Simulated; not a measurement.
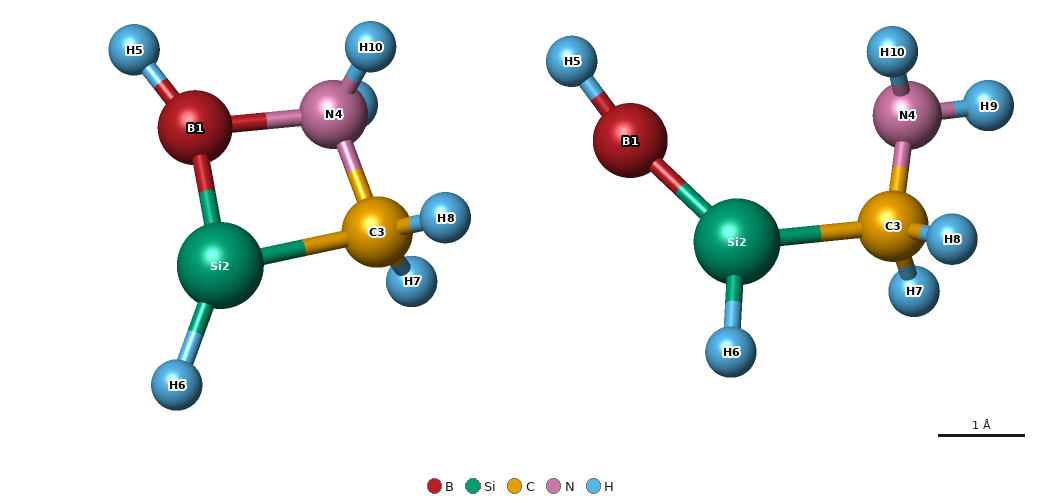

Two geometries of CH$_{6}$BNSi, drawn at one scale. One is the start of a relaxation, the other its converged end. The picture is a ball-and-stick view, seen at a tilt.

Level of theory: RKS PBE/6-31G. (no spin polarisation; force threshold 0.02 eV/Å; at most 40 steps)

**Which one is relaxed?**

The left one is the relaxed one. The run prepares the start of a later molecular dynamics calculation, from a guessed geometry. Over 17 accepted moves (18 points after the start) the energy falls by 39.0 kcal/mol. Largest force component: 0.88 eV/Å at the start, 0.019 eV/Å at the end. The line search rejected the trial step at point 11 of the run, counted from 0. The largest move after the best rigid fit is that of H9, 1.41 Å. Largest moves by element: H 1.41 Å, B 1.01 Å, N 0.69 Å, Si 0.39 Å, C 0.19 Å. Some distances before and after: B1–N4 3.314 → 1.643 Å, C3–N4 1.457 → 1.562 Å, B1–Si2 1.814 → 1.886 Å, Si2–C3 1.913 → 1.984 Å. New bonds form: B1–N4 (3.31 → 1.64 Å). Bond angles that change, for instance: B1–Si2–C3 120.4° → 79.4°, Si2–C3–N4 108.7° → 88.8°, C3–Si2–H6 105.5° → 123.4°. Among other motions, torsion angles change about C3–N4 by about 55°. Cost: 32 s on 1 thread of Intel(R) Xeon(R) 6975P-C (Granite Rapids), on a shared host, peak memory 0.18 GiB.
